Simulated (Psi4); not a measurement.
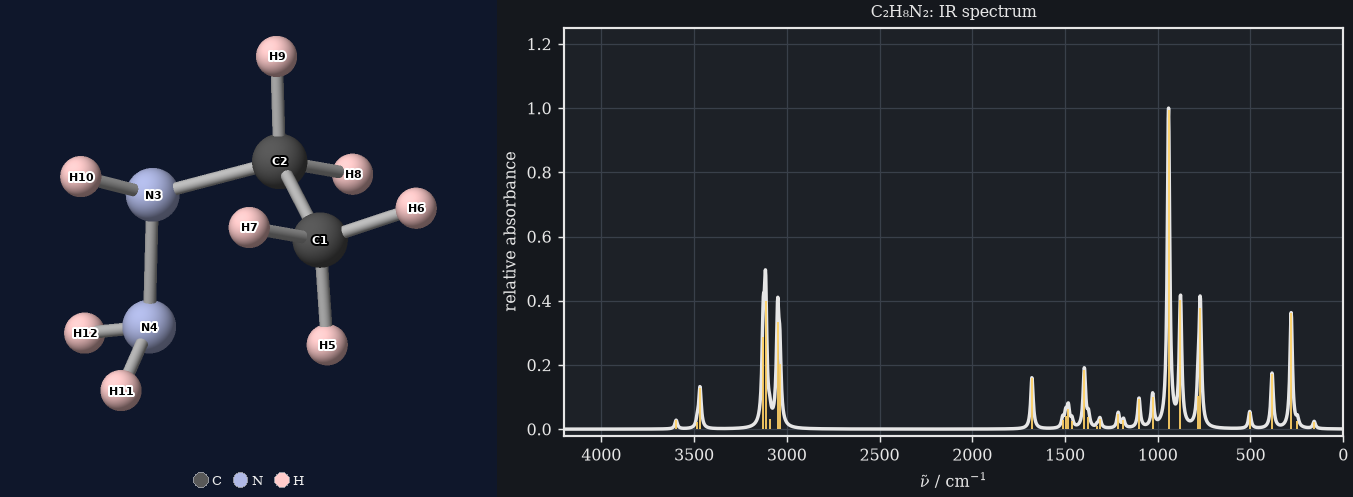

Infrared spectrum of C₂H₈N₂, SMILES CCNN. Unscaled harmonic wavenumbers and double-harmonic intensities, PBE0/def2-TZVP (dispersion D4), Psi4 1.11, at a geometry relaxed at this level, isolated molecule. Lorentzian lines of 16 cm⁻¹ full width. Close modes add up in the curve.

> Which lines are the most intense?

942.0 cm⁻¹ (108.6 km/mol), 877.5 cm⁻¹ (44.1 km/mol) and 3114.2 cm⁻¹ (43.6 km/mol).

> Which is the highest mode?

3596.4 cm⁻¹ (3.0 km/mol).

> List the modes.

| cm⁻¹ | km/mol |
| --- | --- |
| 156.6 | 2.4 |
| 246.6 | 2.6 |
| 280.6 | 39.4 |
| 383.5 | 18.8 |
| 503.9 | 5.8 |
| 770.8 | 41.4 |
| 782.6 | 11.3 |
| 877.5 | 44.1 |
| 942.0 | 108.6 |
| 1027.4 | 11.1 |
| 1101.0 | 10.1 |
| 1184.8 | 3.0 |
| 1212.9 | 5.2 |
| 1311.8 | 3.3 |
| 1326.4 | 1.0 |
| 1373.5 | 4.2 |
| 1395.6 | 20.3 |
| 1462.9 | 2.7 |
| 1482.3 | 6.9 |
| 1495.8 | 4.5 |
| 1512.3 | 3.1 |
| 1678.1 | 17.6 |
| 3037.4 | 22.2 |
| 3049.2 | 36.6 |
| 3091.8 | 3.3 |
| 3114.2 | 43.6 |
| 3126.7 | 31.5 |
| 3467.6 | 13.9 |
| 3481.8 | 2.6 |
| 3596.4 | 3.0 |

Caveats: one conformer of a flexible molecule.
